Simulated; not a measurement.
## SiN2H8O: geometry relaxation (part 1 of 2)

The run: geometry relaxation of SiN2H8O. Method and program: RKS PBE0-D4/6-31G*.

The input holds or restrains some coordinates. It belongs to a series of runs on one base structure; here: pulled along the bonds that form and break, towards end B. Figures and captions count atoms from 1; the log counts them from 0 in places.

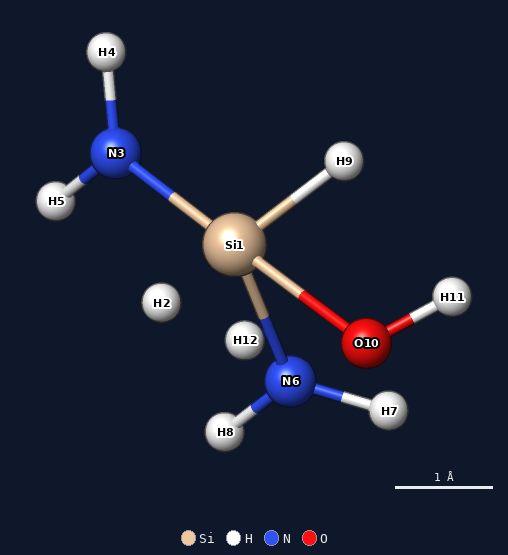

Fig. 1: The starting structure (ball-and-stick view, seen at a tilt; atoms are numbered from 1 in the order of the input).

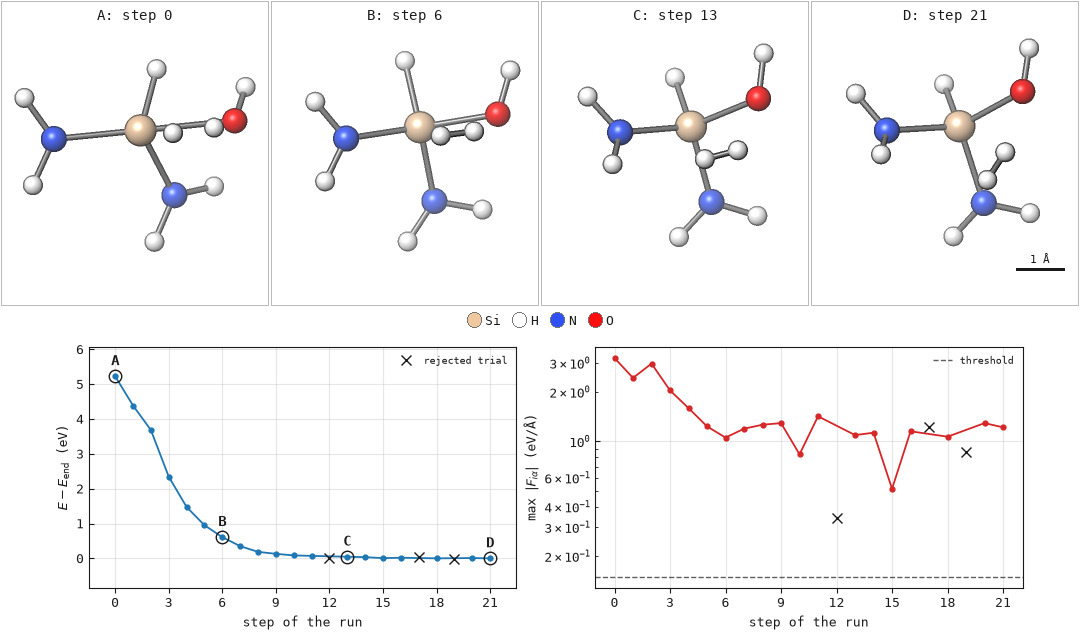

Fig. 2: Frames of the restrained relaxation (ball-and-stick view, seen at a tilt) above the curves, on which the letters mark them (the first geometry is step 0 here and step 1 in the log).

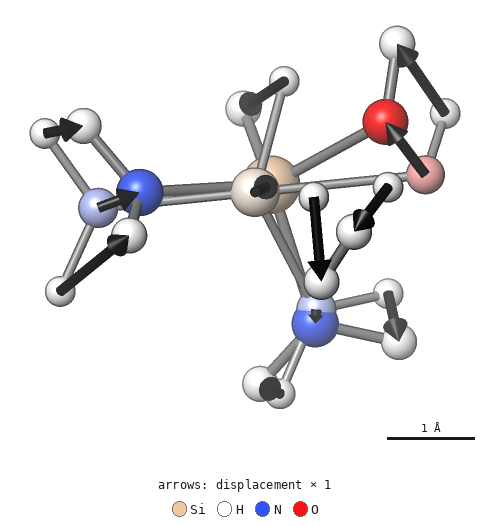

Fig. 3: Start (faint) and end (solid) with the displacements as black arrows, at true length (ball-and-stick view, seen at a tilt). The two geometries are laid on each other by the best rigid fit. Over 21 geometry steps the energy falls by 5.228 eV. Largest force component: 3.2 eV/Å at the start, 1.2 eV/Å at the end. The line search rejected the trial steps at points 12, 17, 19 (counted from 0) and went back. The largest moves after the best rigid fit, 1.39 Å, are those of H5 and H9. By element the largest moves are H 1.39 Å, O 0.78 Å, Si 0.74 Å, N 0.51 Å. Among the contacts that change: Si1–O10 1.980 → 1.675 Å, H2–H12 0.963 → 0.709 Å, Si1–N3 1.820 → 1.715 Å, N3–H4 1.060 → 1.010 Å. New bonds form: H2–H12 (0.96 → 0.71 Å). Among the angles that change: N3–Si1–O10 178.9° → 120.9°, H9–Si1–O10 70.0° → 104.9°, N6–Si1–O10 70.0° → 104.0°. (Atoms are counted from 1 in the order of the input.)

The input that produced these results follows, with the program's output.

Input:
```yaml
crystal:
  periodic: [false, false, false]
  atoms:
    - { symbol: Si, position_ang: [0.0, 0.0, 0.0] }
    - { symbol: H, position_ang: [0.0, 0.0, 1.81] }
    - { symbol: "N", position_ang: [1.7163, 0.0, -0.6061] }
    - { symbol: H, position_ang: [2.2145, -0.918, -0.7868] }
    - { symbol: H, position_ang: [2.2175, 0.918, -0.7783] }
    - { symbol: "N", position_ang: [-0.8572, 1.4851, -0.6061] }
    - { symbol: H, position_ang: [-1.8773, 1.43, -0.8888] }
    - { symbol: H, position_ang: [-0.3367, 2.4058, -0.6766] }
    - { symbol: H, position_ang: [-0.6877, -1.1914, -0.4862] }
    - { symbol: O, position_ang: [-1.879, 0.0, 0.6243] }
    - { symbol: H, position_ang: [-2.4241, -0.6297, 0.053] }
    - { symbol: H, position_ang: [-0.9605, 0.0, 1.7351] }
basis:
  gaussian: { orbitals: "6-31G*" }
hamiltonian:
  xc: pbe0
  dispersion: d4
relax:
  f_tol: 0.15
  max_steps: 25
  restrain:
    - { distance: [0, 9], at: 1.68, k: 30.0 }
    - { distance: [11, 1], at: 0.66, k: 30.0 }
    - { distance: [0, 1], at: 2.66, k: 30.0 }
    - { distance: [11, 9], at: 2.21, k: 30.0 }
```

Command:
```bash
dft run input.yaml --threads 1 --pin off --max-ram 2048MiB --backend cpu --events-out ev --progress --plain --runs-dir out
```

Log:
```
The last accepted step is kept in [file] (removed where the run ends without a failure and the disk answers)
Engine: dft, aarch64-unknown-linux-gnu
Functional definition: PBE0
  parameter a = 0.25
  parameter kappa = 0.804
  parameter beta = 0.06672455060314922
  exchange = (1 - a)*pbe_x(kappa = kappa, mu = beta*pi^2/3) + a*exact_x
  correlation = pbe_c(beta = beta)
907 factors; integrals over basis functions are off by at most 6.8e-4 eV
mean field evaluation 1: about -13008.8530 eV, gradient 8.2e1 eV
mean field evaluation 2: about -12976.4744 eV, gradient 1.4e2 eV
mean field evaluation 4: about -13021.3698 eV, gradient 1.0e1 eV
mean field evaluation 8: about -13021.6128 eV, gradient 4.7e-1 eV
mean field evaluation 16: about -13021.6135 eV, gradient 1.1e-4 eV
mean field -13021.61349562 eV, -478.5354695973 hartree, gradient 2.3e-5 eV, S^2 0.000000; 0 other end points of the search recorded, 0 dependent functions left out
the calculation of the forces begins
reference -13021.61351910 eV, -478.5354704601 hartree; 22, 22 occupied and 58, 58 virtual orbitals, 907 factors
relax step   1: F+E_penalty+E_count = -13021.79768798 eV  Δ(F+E_penalty+E_count) = +0.000e0 eV  max|allowed force component| = 3.215e0 eV/Å  E_restraint = 22.43050891 eV  max|allowed force component, restraints' pulls added| = 2.498e1 eV/Å  Δτ_max = 0.0000 Å  (28 SCF iters, accepted)
  distance Si 0 - O 9 = 1.9800 Å
  distance H 11 - H 1 = 0.9634 Å
  distance Si 0 - H 1 = 1.8100 Å
  distance H 11 - O 9 = 1.4414 Å
these checks for a lower state are left out or cut short: starts, cluster_reference, orbital_swaps, neighbouring_geometries, increment
907 factors; integrals over basis functions are off by at most 6.5e-4 eV
mean field -13022.45947785 eV, -478.5665588709 hartree, gradient 1.6e-5 eV, S^2 0.000000; 0 other end points of the search recorded, 0 dependent functions left out
[... from here on the field's lines of each further geometry are left out, up to the last ...]
relax step   2: F+E_penalty+E_count = -13022.63817522 eV  Δ(F+E_penalty+E_count) = -8.405e-1 eV  max|allowed force component| = 2.432e0 eV/Å  E_restraint = 8.59524364 eV  max|allowed force component, restraints' pulls added| = 1.434e1 eV/Å  Δτ_max = 0.1949 Å  (35 SCF iters, accepted)
relax step   3: F+E_penalty+E_count = -13023.34066266 eV  Δ(F+E_penalty+E_count) = -7.025e-1 eV  max|allowed force component| = 2.972e0 eV/Å  E_restraint = 1.63686608 eV  max|allowed force component, restraints' pulls added| = 6.976e0 eV/Å  Δτ_max = 0.1948 Å  (34 SCF iters, accepted)
relax step   4: F+E_penalty+E_count = -13024.67929843 eV  Δ(F+E_penalty+E_count) = -1.339e0 eV  max|allowed force component| = 2.042e0 eV/Å  E_restraint = 0.08848554 eV  max|allowed force component, restraints' pulls added| = 1.489e0 eV/Å  Δτ_max = 0.1949 Å  (29 SCF iters, accepted)
relax step   5: F+E_penalty+E_count = -13025.54876391 eV  Δ(F+E_penalty+E_count) = -8.695e-1 eV  max|allowed force component| = 1.594e0 eV/Å  E_restraint = 0.05621886 eV  max|allowed force component, restraints' pulls added| = 9.115e-1 eV/Å  Δτ_max = 0.1983 Å  (27 SCF iters, accepted)
relax step   6: F+E_penalty+E_count = -13026.07306290 eV  Δ(F+E_penalty+E_count) = -5.243e-1 eV  max|allowed force component| = 1.233e0 eV/Å  E_restraint = 0.06106154 eV  max|allowed force component, restraints' pulls added| = 1.233e0 eV/Å  Δτ_max = 0.1950 Å  (27 SCF iters, accepted)
relax step   7: F+E_penalty+E_count = -13026.41463263 eV  Δ(F+E_penalty+E_count) = -3.416e-1 eV  max|allowed force component| = 1.055e0 eV/Å  E_restraint = 0.05914620 eV  max|allowed force component, restraints' pulls added| = 9.876e-1 eV/Å  Δτ_max = 0.1951 Å  (27 SCF iters, accepted)
relax step   8: F+E_penalty+E_count = -13026.67318594 eV  Δ(F+E_penalty+E_count) = -2.586e-1 eV  max|allowed force component| = 1.194e0 eV/Å  E_restraint = 0.05340096 eV  max|allowed force component, restraints' pulls added| = 6.924e-1 eV/Å  Δτ_max = 0.1950 Å  (28 SCF iters, accepted)
relax step   9: F+E_penalty+E_count = -13026.83796415 eV  Δ(F+E_penalty+E_count) = -1.648e-1 eV  max|allowed force component| = 1.263e0 eV/Å  E_restraint = 0.05136919 eV  max|allowed force component, restraints' pulls added| = 4.010e-1 eV/Å  Δτ_max = 0.1950 Å  (26 SCF iters, accepted)
relax step  10: F+E_penalty+E_count = -13026.89400292 eV  Δ(F+E_penalty+E_count) = -5.604e-2 eV  max|allowed force component| = 1.291e0 eV/Å  E_restraint = 0.04776512 eV  max|allowed force component, restraints' pulls added| = 3.868e-1 eV/Å  Δτ_max = 0.2000 Å  (26 SCF iters, accepted)
relax step  11: F+E_penalty+E_count = -13026.93982466 eV  Δ(F+E_penalty+E_count) = -4.582e-2 eV  max|allowed force component| = 8.339e-1 eV/Å  E_restraint = 0.07645941 eV  max|allowed force component, restraints' pulls added| = 1.012e0 eV/Å  Δτ_max = 0.1972 Å  (26 SCF iters, accepted)
relax step  12: F+E_penalty+E_count = -13026.95322624 eV  Δ(F+E_penalty+E_count) = -1.340e-2 eV  max|allowed force component| = 1.421e0 eV/Å  E_restraint = 0.04048107 eV  max|allowed force component, restraints' pulls added| = 1.429e-1 eV/Å  Δτ_max = 0.2000 Å  (27 SCF iters, accepted)
relax step  13: F+E_penalty+E_count = -13027.00441514 eV  Δ(F+E_penalty+E_count) = -5.119e-2 eV  max|allowed force component| = 3.402e-1 eV/Å  E_restraint = 0.10516646 eV  max|allowed force component, restraints' pulls added| = 2.057e0 eV/Å  Δτ_max = 0.1951 Å  (28 SCF iters, rejected (line search))
relax step  14: F+E_penalty+E_count = -13026.97820546 eV  Δ(F+E_penalty+E_count) = -2.498e-2 eV  max|allowed force component| = 1.092e0 eV/Å  E_restraint = 0.05312018 eV  max|allowed force component, restraints' pulls added| = 5.937e-1 eV/Å  Δτ_max = 0.0951 Å  (28 SCF iters, accepted)
relax step  15: F+E_penalty+E_count = -13026.98954474 eV  Δ(F+E_penalty+E_count) = -1.134e-2 eV  max|allowed force component| = 1.129e0 eV/Å  E_restraint = 0.05118169 eV  max|allowed force component, restraints' pulls added| = 5.066e-1 eV/Å  Δτ_max = 0.0900 Å  (28 SCF iters, accepted)
relax step  16: F+E_penalty+E_count = -13027.01811141 eV  Δ(F+E_penalty+E_count) = -2.857e-2 eV  max|allowed force component| = 5.145e-1 eV/Å  E_restraint = 0.07751348 eV  max|allowed force component, restraints' pulls added| = 1.365e0 eV/Å  Δτ_max = 0.1455 Å  (27 SCF iters, accepted)
relax step  17: F+E_penalty+E_count = -13027.00614099 eV  Δ(F+E_penalty+E_count) = +1.197e-2 eV  max|allowed force component| = 1.152e0 eV/Å  E_restraint = 0.03940225 eV  max|allowed force component, restraints' pulls added| = 3.916e-1 eV/Å  Δτ_max = 0.2000 Å  (27 SCF iters, accepted)
relax step  18: F+E_penalty+E_count = -13026.99350195 eV  Δ(F+E_penalty+E_count) = +1.264e-2 eV  max|allowed force component| = 1.225e0 eV/Å  E_restraint = 0.03941188 eV  max|allowed force component, restraints' pulls added| = 3.499e-1 eV/Å  Δτ_max = 0.2000 Å  (27 SCF iters, rejected (line search))
relax step  19: F+E_penalty+E_count = -13027.02398316 eV  Δ(F+E_penalty+E_count) = -1.784e-2 eV  max|allowed force component| = 1.068e0 eV/Å  E_restraint = 0.04133617 eV  max|allowed force component, restraints' pulls added| = 1.190e-1 eV/Å  Δτ_max = 0.1000 Å  (28 SCF iters, accepted)
relax step  20: F+E_penalty+E_count = -13027.02997406 eV  Δ(F+E_penalty+E_count) = -5.991e-3 eV  max|allowed force component| = 8.650e-1 eV/Å  E_restraint = 0.05788876 eV  max|allowed force component, restraints' pulls added| = 7.240e-1 eV/Å  Δτ_max = 0.0978 Å  (27 SCF iters, rejected (line search))
relax step  21: F+E_penalty+E_count = -13027.01538424 eV  Δ(F+E_penalty+E_count) = +8.599e-3 eV  max|allowed force component| = 1.292e0 eV/Å  E_restraint = 0.03172717 eV  max|allowed force component, restraints' pulls added| = 2.568e-1 eV/Å  Δτ_max = 0.0472 Å  (28 SCF iters, accepted)
the calculation of the forces begins
reference -13026.83959024 eV, -478.7275250325 hartree; 22, 22 occupied and 58, 58 virtual orbitals, 907 factors
relax step  22: F+E_penalty+E_count = -13027.02519019 eV  Δ(F+E_penalty+E_count) = -9.806e-3 eV  max|allowed force component| = 1.217e0 eV/Å  E_restraint = 0.03844720 eV  max|allowed force component, restraints' pulls added| = 4.447e-2 eV/Å  Δτ_max = 0.0500 Å  (27 SCF iters, accepted)
  distance Si 0 - O 9 = 1.6754 Å
  distance H 11 - H 1 = 0.7086 Å
  distance Si 0 - H 1 = 2.6711 Å
  distance H 11 - O 9 = 2.2174 Å
907 factors; integrals over basis functions are off by at most 9.4e-4 eV
mean field -13026.83956603 eV, -478.7275241427 hartree, gradient 7.5e-6 eV, S^2 0.000000; 1 other end points of the search recorded, 0 dependent functions left out
the calculation of the forces begins
reference -13026.83959024 eV, -478.7275250325 hartree; 22, 22 occupied and 58, 58 virtual orbitals, 907 factors
Total energy: -13027.02521441 eV, -478.7343465947 hartree
Atom 0 at    -0.438037    -0.022915    -0.589579 Å, force    -0.148292    -0.168467    -0.222752 eV/Å
Atom 1 at    -0.008549     1.021262     1.831137 Å, force     0.819376     1.217497    -0.263603 eV/Å
Atom 2 at     1.252069    -0.196218    -0.357278 Å, force    -0.013786    -0.044466    -0.040063 eV/Å
Atom 3 at     1.706121    -1.040618    -0.675083 Å, force     0.013959     0.009173     0.001844 eV/Å
Atom 4 at     1.737706     0.222769     0.421839 Å, force     0.000032     0.012466     0.035018 eV/Å
Atom 5 at    -0.759758     1.652685    -0.660202 Å, force    -0.004524    -0.031923     0.016150 eV/Å
Atom 6 at    -1.689562     2.008743    -0.503643 Å, force    -0.030832     0.017757     0.008249 eV/Å
Atom 7 at    -0.185983     2.271679    -1.209926 Å, force     0.034597     0.029944    -0.022807 eV/Å
Atom 8 at    -0.673942    -0.860868    -1.809348 Å, force     0.002169    -0.003989    -0.008820 eV/Å
Atom 9 at    -1.526730    -0.598345     0.546419 Å, force    -0.014336    -0.052465    -0.221567 eV/Å
Atom 10 at    -1.896370    -1.451102     0.291625 Å, force    -0.005197    -0.018592    -0.010110 eV/Å
Atom 11 at    -0.391164     0.492729     2.107539 Å, force    -0.653167    -0.966935     0.728460 eV/Å
Dipole moment:     0.097086    -0.115653    -0.136774 e Å
```

Trajectory as extended XYZ (Å, eV, eV/Å), 18 of the 22 frames kept, from step=1 to step=22:
```
12
Properties=species:S:1:pos:R:3:forces:R:3 step=1 energy=-13021.79769
Si    0.0000    0.0000    0.0000   -2.4728   2.3826  -2.3147
H     0.0000    0.0000    1.8100   -0.0417   0.1408  -0.2512
N     1.7163    0.0000   -0.6061   -0.9225   0.2608   0.6900
H     2.2145   -0.9180   -0.7868   -0.6849   2.0355   0.4164
H     2.2175    0.9180   -0.7783   -0.5514  -2.0503   0.3392
N    -0.8572    1.4851   -0.6061    3.2150   1.5082  -0.7055
H    -1.8773    1.4300   -0.8888    2.2217   0.4090   1.1986
H    -0.3367    2.4058   -0.6766   -1.2936  -1.4033  -0.7424
H    -0.6877   -1.1914   -0.4862    1.7233  -1.4275  -0.4708
O    -1.8790    0.0000    0.6243   -2.0551  -1.7777   1.1395
H    -2.4241   -0.6297    0.0530    0.9506   0.6200   1.9086
H    -0.9605    0.0000    1.7351   -0.0887  -0.6982  -1.2077
12
Properties=species:S:1:pos:R:3:forces:R:3 step=2 energy=-13022.63818
Si   -0.0835    0.0131   -0.1602   -2.2730   1.9331  -1.3851
H    -0.0362    0.0022    2.0015    0.0729   0.0892   0.2058
N     1.6960    0.0033   -0.5994   -1.5141   0.2686   0.6581
H     2.2044   -0.8964   -0.7805   -0.7026   1.5790   0.4273
H     2.2107    0.8979   -0.7734   -0.4857  -1.5265   0.3405
N    -0.8415    1.5138   -0.6324    2.4322   1.1161  -1.0389
H    -1.8551    1.4431   -0.8764    1.7071   0.5265   1.1040
H    -0.3416    2.4072   -0.6888   -0.5694  -0.2883  -0.7918
H    -0.6756   -1.2269   -0.5057    1.3965  -2.0980  -1.0097
O    -1.8977    0.0005    0.5104   -0.5329  -0.8313   1.2151
H    -2.4358   -0.6491    0.0513   -0.0715  -0.6545   0.2788
H    -0.8182   -0.0088    1.8471    0.5405  -0.1139  -0.0041
```

A run of the PBE0-D4/6-31G* relaxation behind this (12 atoms in its input) took 91 s of wall time on one thread of Arm Neoverse V1, with a peak memory of 0.16 GiB. The host was shared, so the time is rough. The program was a development build.
